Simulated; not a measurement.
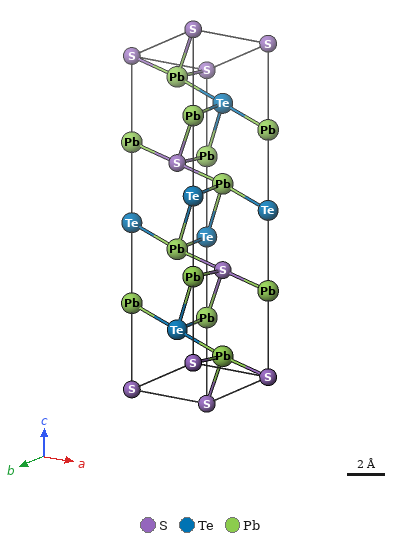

The structure (ball-and-stick view of the cell 3 times as large as that of the calculation, set on its symmetry axes, seen at an oblique angle). An atom can appear more than once, as a periodic image. Near neighbours in the periodic cell (some may lie outside the picture): S has 6 Pb at 3.02 Å; Te has 6 Pb at 3.23 Å; Pb has 3 S at 3.02 Å and 3 Te at 3.23 Å.

**Single-point calculation, with input and output: Pb2TeS**

Pb2TeS (4 atoms in the cell), computed with DFT, PBE, plane waves, PAW, no spin polarisation.

The structure was built on a prototype by a generator; it need not be a known phase. The geometry comes from this level: r2SCAN.

### Input
```yaml
crystal:
  lattice:
    - [2.2112071127, 1.2766410217, 7.2054044859]
    - [-2.2112071127, 1.2766410217, 7.2054044859]
    - [0.0, -2.5532820435, 7.2054044859]
  atoms:
    - { symbol: S, position: [1.0, 0.0, 0.0] }
    - { symbol: Te, position: [0.5, 0.5, 0.5] }
    - { symbol: Pb, position: [0.258494425, 0.258494425, 0.258494425] }
    - { symbol: Pb, position: [0.741505575, 0.741505575, 0.741505575] }
kpoints:
  mp_grid: { grid: [6, 6, 6] }
hamiltonian:
  xc: pbe
scf:
  occupations: { method: fixed }
  n_extra_bands: 5
output:
  forces: true
  stress: true
  eigenvalues: true
  write_density: true
  write_potential: true
  elf: true
  volumetric_format: npy
```

Run on 4 threads of Arm Neoverse V1, 112 GiB of memory available, shared host.

Command:
```bash
dft run input.yaml --threads 4 --pin off --max-ram 3686MiB --backend cpu --events-out ev --progress --plain --runs-dir out
```

### Output
```
basis.fft_grid_basis auto: the FFT boxes are laid along the combinations [[1, -1, 0], [0, 1, 0], [0, -1, 1]] of the cell's own vectors, 4.422, 7.644 and 4.422 Å long. The dense box has 30×54×30 points. Along the cell's own vectors, as sized, it would have 54×54×54, 3.24 times as many. Of the 12 symmetry operations that the crystal satisfies within crystal.symmetry.tolerance (time reversal apart; of a slab, those that keep its plane) the dense box along the cell's own vectors carries 12, and the one as laid loses 8 of those. basis.fft_grid_basis: typed keeps the cell's own vectors: state it where this run's energies or levels are differenced outside the engine with another run's, or held beside a run that keeps those vectors. Those combinations have planes normal to reciprocal vector 3, as the cell's own vectors have. Each planar average written beside output.write_density, output.write_potential has a row for each plane of the box: 30. The volumetric files lie along those combinations, not along the cell's own vectors: a cube or XSF file states them, and fields.json those of NumPy files.
scf.n_extra_bands = 5 over 25 filled bands (N_el = 50.0): the run solves 30 bands
Engine: dft, aarch64-unknown-linux-gnu
Pseudopotentials: kind: paw
Pseudopotential: S, paw, valence charge 6, recommended cutoff 420 eV (normal), S.paw
Pseudopotential: Te, paw, valence charge 16, recommended cutoff 420 eV (normal), Te.paw
Pseudopotential: Pb, paw, valence charge 14, recommended cutoff 420 eV (normal), Pb.paw
Functional definition: PBE
  parameter kappa = 0.804
  parameter beta = 0.06672455060314922
  exchange = pbe_x(kappa = kappa, mu = beta*pi^2/3)
  correlation = pbe_c(beta = beta)
Crystal: 4 atoms, lattice volume = 122.042 Å³
Basis set: ecut = 420 eV, 2437 PW (Γ), FFT grids on a1−a2, a2, −a2+a3, exchange–correlation on 60×108×60 points (8 copies of the dense FFT grid, shifted against one another)
Bands: 30, of which v1, the nominal top of the filled ones, is band 25 counted from 1 (24 counted from 0)
Symmetry: 12 space group operations
Space group: R-3m (ITA 166), of the structure as read, at distance tolerance 5.0e-5 Å
k-points: 32 of 216
Non-local potential: S, projectors of the file, l = 0: 2, l = 1: 2, l = 2: 2
Non-local potential: Te, projectors of the file, l = 0: 2, l = 1: 2, l = 2: 2, l = 3: 2
Non-local potential: Pb, projectors of the file, l = 0: 2, l = 1: 2, l = 2: 2, l = 3: 2
PAW form: soft (Blöchl's): semilocal exchange-correlation on the pseudo side does not see the compensation charge
PAW one-centre angular grid: S, 110 points (default); XC on 64 Gauss nodes
PAW one-centre angular grid: Te, 590 points (default); XC on 64 Gauss nodes
PAW one-centre angular grid: Pb, 590 points (default); XC on 64 Gauss nodes
Initial density: superposition of atomic densities (neutral atoms: chi_scale 0, normalization atom), corrected by the library's trained network
Initial wavefunctions: pseudopotential atomic-orbital guess
Functional: x = pbe(κ = 0.804, μ = 0.2195149727645171), c = pbe(β = 0.06672455060314922)
SCF iter   1: F=—  HF=-31696.668950 eV  |F-HF|=—  |Δ(HF+E_count)|=         —  Δρ=1.05e-3  dr2=3.51e-3  ethr=1.77e-3  ⟨swp⟩=5.0  Hψ=3489  notcnv=0  defer=76
preconditioner: auto → Resta (q_TF=auto, 2.351 Å⁻¹)  ε∞=3.3  [insulator: Δε(μ)=0.603 eV  Ē_g=13.924 eV  n_scr=28 (ndim 8)  ℏωp=21.3 eV  f_vac=0.006  ε∞_Penn≈3.3]
SCF iter   2: F=—  HF=-31696.665391 eV  |F-HF|=—  |Δ(HF+E_count)|=   3.56e-3  Δρ=4.51e-4  dr2=1.73e-4  ethr=7.01e-6  ⟨swp⟩=3.0  Hψ=2000  notcnv=0  defer=93
SCF iter   3: F=—  HF=-31696.665468 eV  |F-HF|=—  |Δ(HF+E_count)|=   7.71e-5  Δρ=2.31e-4  dr2=4.76e-5  ethr=3.46e-7  ⟨swp⟩=2.9  Hψ=1710  notcnv=0  defer=90
SCF iter   4: F=—  HF=-31696.665520 eV  |F-HF|=—  |Δ(HF+E_count)|=   5.19e-5  Δρ=4.33e-5  dr2=2.81e-6  ethr=9.51e-8  ⟨swp⟩=2.5  Hψ=1488  notcnv=0  defer=73
SCF iter   5: F=—  HF=-31696.665523 eV  |F-HF|=—  |Δ(HF+E_count)|=   2.80e-6  Δρ=1.67e-5  dr2=6.14e-7  ethr=5.62e-9  ⟨swp⟩=2.0  Hψ=1728  notcnv=0  defer=74
SCF iter   6: F=-31696.665523 eV  HF=-31696.665523 eV  |F-HF|=3.99e-8  |Δ(HF+E_count)|=   3.54e-7  Δρ=4.69e-6  dr2=4.23e-8  ethr=2.00e-10  ⟨swp⟩=14.8  Hψ=9097  notcnv=0
SCF 1 converged in 6 iterations: F = -31696.665523 eV  dr2 = 4.23e-8
  greatest PAW one-centre occupation: 0.998 electrons in one spin orbital (limit 2), on the Te atom at site 1 (counted from 0), in its partial waves of l = 2
```

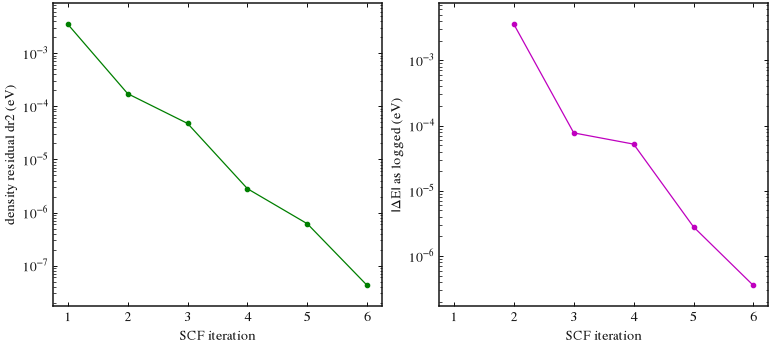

Convergence of the self-consistent field: density residual dr2 and size of the energy change against the SCF iteration. The residual falls at every step.

```
SCF converged after 6 iterations
Free energy (F): -31696.665523 eV
Harris-Foulkes:  -31696.665523 eV  (|F-HF|=3.99e-8)
Internal energy: -31696.665523 eV  (E = F + TS)
E sigma→0 (E₀):  -31696.665523 eV
Fermi energy:    8.220717 eV
--- Per-component energies (eV) ---
  E_band       = -385.053219
  E_kinetic    = 860.320936
  E_local      = -3721.712931  (includes V_loc(G=0)·N_el)
  E_nonlocal   = 418.365291
  E_hartree    = 1781.195962
  E_xc         = -663.383785
  E_vxc        = -456.654815  (∫ρ·V_xc dr)
  E_paw        = -26069.945159  (= ΣΔE_a)
  E_vpaw       = -1047.760411  (= ΣTr[D̂ρ^β])
  E_aug_tail   = -0.000074  (compensation charges beyond the density's cutoff)
  E_ewald      = -4301.505762
  E_smearing   = -0.000000  (= −TS)
  E_closure    = 0.000000  (closes the sum)
  Σ components = -31696.665523   (vs F -31696.665523, Δ=0.00e0)
--- Forces (eV/Å), atoms counted from 1 ---
  atom   1  S      0.00000000     0.00000000     0.00000000
  atom   2  Te     0.00000000     0.00000000     0.00000000
  atom   3  Pb     0.00000000    -0.00000000     0.01579653
  atom   4  Pb     0.00000000     0.00000000    -0.01579653
  max |Σ_I F_I| component: 5.26e-31 eV/Å
--- Stress (GPa, compression-positive) ---
        0.730133       0.000000       0.000000
        0.000000       0.730133      -0.000000
       -0.000000      -0.000000       0.824898
  P = ⅓ Tr σ = 0.7617 GPa (7.617 kbar)
--- Band table (eV; the first three rows and the last of 32) ---
  k-point 0: bands = ["-27.8448", "-27.8423", "-27.8423", "-27.8208", "-27.8208", "-8.5117", "-8.5117", "-8.4994", "-8.4994", "-8.4951", "-8.4938", "-8.4879", "-8.4879", "-8.4636", "-8.4636", "-4.5519", "-2.8113", "-0.2567", "2.3123", "6.2301", "6.2301", "6.6382", "7.5299", "7.5299", "8.2207", "8.9290", "9.8682", "9.8682", "12.8085", "12.8085"]
  k-point 1: bands = ["-27.8446", "-27.8424", "-27.8424", "-27.8208", "-27.8206", "-8.5240", "-8.5059", "-8.5029", "-8.4976", "-8.4945", "-8.4890", "-8.4883", "-8.4830", "-8.4691", "-8.4636", "-4.3714", "-2.6782", "-0.0680", "1.7624", "5.5213", "6.0238", "6.4894", "7.1579", "7.2629", "7.3492", "9.9539", "10.4773", "10.9516", "11.8924", "12.3561"]
  k-point 2: bands = ["-27.8444", "-27.8426", "-27.8424", "-27.8208", "-27.8200", "-8.5479", "-8.5143", "-8.5037", "-8.5026", "-8.4881", "-8.4858", "-8.4794", "-8.4713", "-8.4703", "-8.4617", "-3.9291", "-2.3650", "0.1873", "0.8672", "4.3171", "5.6647", "6.1696", "6.5237", "6.6539", "7.0424", "10.1827", "11.1218", "11.3612", "11.8483", "12.1201"]
  k-point 31: bands = ["-27.8448", "-27.8423", "-27.8423", "-27.8208", "-27.8208", "-8.5053", "-8.5053", "-8.4977", "-8.4949", "-8.4949", "-8.4935", "-8.4935", "-8.4909", "-8.4689", "-8.4689", "-4.4021", "-3.2323", "0.7688", "1.4210", "6.2344", "6.2344", "7.2268", "7.3578", "7.4142", "7.4142", "10.4825", "10.8055", "10.8858", "10.8858", "11.2754"]
```

### File rho_z.tsv
```
# z_ang	rho[e/angstrom^3]
# format = dft-planar-average/11
# lattice	2.211207113	1.276641022	7.205404486
# lattice	-2.211207113	1.276641022	7.205404486
# lattice	0.000000000	-2.553282044	7.205404486
# sites	4
# site	16	2.211207113	1.276641022	7.205404486
# site	52	0.000000000	-0.000000000	10.808106729
# site	82	0.000000000	-0.000000000	5.587670668
# site	82	0.000000000	-0.000000000	16.028542789
0.000000	2.223702e-1
0.254814	2.300463e-1
0.509628	2.525225e-1
0.764442	2.874490e-1
1.019256	3.308852e-1
1.274069	3.779327e-1
1.528883	4.218814e-1
1.783697	4.534884e-1
2.038511	4.638342e-1
2.293325	4.542970e-1
2.548139	4.421529e-1
2.802953	4.482691e-1
3.057767	4.801416e-1
3.312580	5.277061e-1
3.567394	5.701203e-1
3.822208	5.870692e-1
4.077022	5.701203e-1
4.331836	5.277061e-1
4.586650	4.801416e-1
4.841464	4.482691e-1
5.096278	4.421529e-1
5.351092	4.542970e-1
5.605905	4.638342e-1
5.860719	4.534884e-1
6.115533	4.218814e-1
6.370347	3.779327e-1
6.625161	3.308852e-1
6.879975	2.874490e-1
7.134789	2.525225e-1
7.389603	2.300463e-1
```

### File v_z.tsv
```
# z_ang	v_es[eV]	v_tot[eV]
# format = dft-planar-average/11
# xc	pbe
# density_cutoff_ev	1680
# datasets	S=:simpson_from_first_knot:soft	Te=:simpson_from_first_knot:soft	Pb=:simpson_from_first_knot:soft
# lattice	2.211207113	1.276641022	7.205404486
# lattice	-2.211207113	1.276641022	7.205404486
# lattice	0.000000000	-2.553282044	7.205404486
# sites	4
# site	16	2.211207113	1.276641022	7.205404486
# site	52	0.000000000	-0.000000000	10.808106729
# site	82	0.000000000	-0.000000000	5.587670668
# site	82	0.000000000	-0.000000000	16.028542789
0.000000	6.185196e0	-2.751131e0
0.254814	5.981912e0	-2.970013e0
0.509628	5.557430e0	-3.447635e0
0.764442	5.232653e0	-3.871672e0
1.019256	5.156921e0	-4.093464e0
1.274069	5.283744e0	-4.129341e0
1.528883	5.418121e0	-4.124873e0
1.783697	5.330501e0	-4.295031e0
2.038511	5.012380e0	-4.654161e0
2.293325	4.696255e0	-4.976401e0
2.548139	4.603910e0	-5.054480e0
2.802953	4.853910e0	-4.770820e0
3.057767	5.450812e0	-4.115162e0
3.312580	6.289800e0	-3.207839e0
3.567394	7.077199e0	-2.371410e0
3.822208	7.402604e0	-2.029858e0
4.077022	7.077199e0	-2.371410e0
4.331836	6.289800e0	-3.207839e0
4.586650	5.450812e0	-4.115162e0
4.841464	4.853910e0	-4.770820e0
5.096278	4.603910e0	-5.054480e0
5.351092	4.696255e0	-4.976401e0
5.605905	5.012380e0	-4.654161e0
5.860719	5.330501e0	-4.295031e0
6.115533	5.418121e0	-4.124873e0
6.370347	5.283744e0	-4.129341e0
6.625161	5.156921e0	-4.093464e0
6.879975	5.232653e0	-3.871672e0
7.134789	5.557430e0	-3.447635e0
7.389603	5.981912e0	-2.970013e0
```

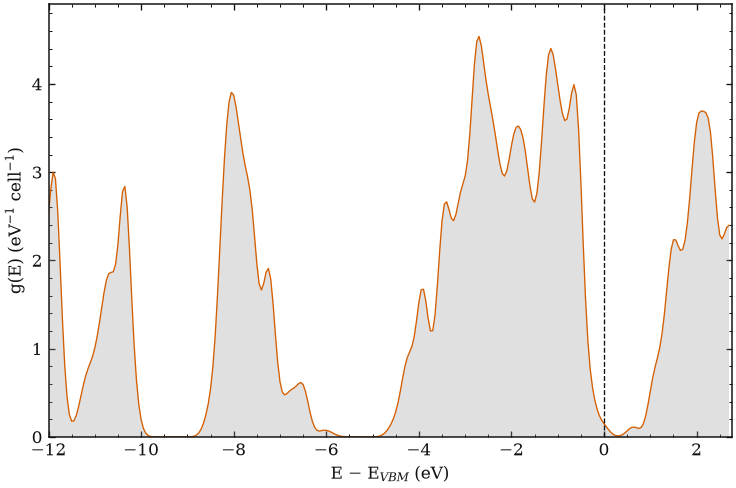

Density of states (the curve is built from the levels of the k mesh with Gaussians 0.3 eV wide, which also blur the band edges), with energies from the valence-band top. There is a gap of 0.61 eV on the k-point mesh. Small ripples come from the finite k-point mesh.

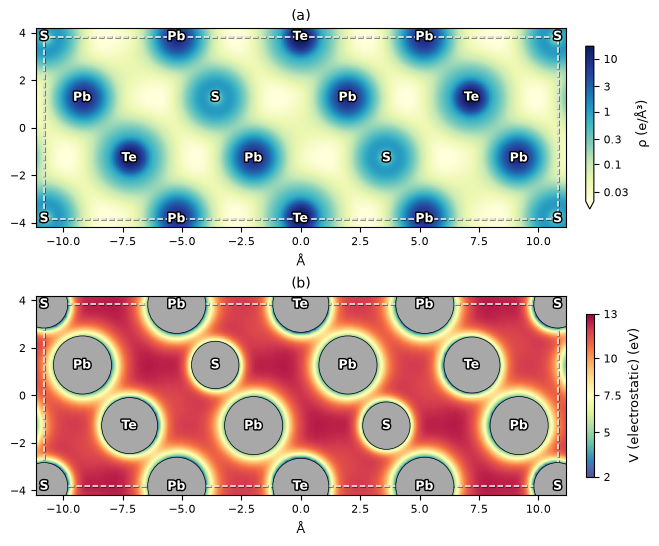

(a) valence electron density; (b) electrostatic potential energy of an electron on the (110) plane of the conventional cell. Grey discs, where drawn, cover atomic cores. The section cuts through S, Te and Pb sites. Pb–S (3.02 Å): ρ is about 0.2 e/Å³ halfway. Te–Pb (3.23 Å): ρ is about 0.2 e/Å³ halfway. Away from the nuclei the density in this plane falls to 0.02 e/Å³ at its lowest. Outside the cores the potential energy rises away from the atoms and is highest about 2.6 Å from the nearest atoms; outside the discs it spans about 10 eV, and its zero is arbitrary. Core electrons are frozen (PAW), so the fields are smoothed inside the atomic spheres.

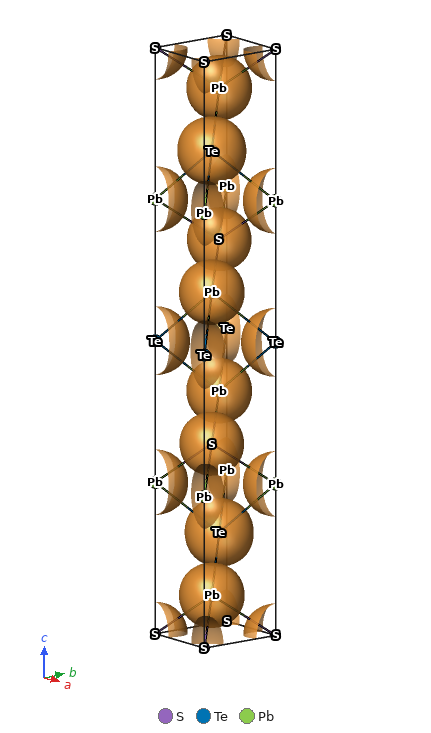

Isosurface of the valence pseudo-density at 0.3 e/Å³ (orange), seen slightly off an axis. Sticks mark near contacts. The outline is the cell set on symmetry axes. At this value the density breaks into separate islands; it holds about 80 % of the electrons treated as valence (semicore included). It is pinched off along the Pb–S (3.02 Å) and Te–Pb (3.23 Å) contacts. On the grid the lowest density along these lines, outside the cores, is 0.2 e/Å³ (Pb–S, 3.02 Å) and 0.19 e/Å³ (Te–Pb, 3.23 Å).

### Key numbers

| quantity | value |
| --- | --- |
| outcome | converged |
| space group (tolerance 0.01 Å) | R-3m (166) |
| electrons treated | 50 |
| free energy | −31696.6655 eV |
| Fermi energy | 8.221 eV |
| gap on the k-point mesh | 0.61 eV |
| pressure | 0.76 GPa |
| largest force (length of the vector) | 0.016 eV/Å |
| wall time | 3.2 s (CPU time 12 s) |
| peak memory | 0.49 GiB |

### Notes

Spin–orbit coupling is left out, which matters for Pb.
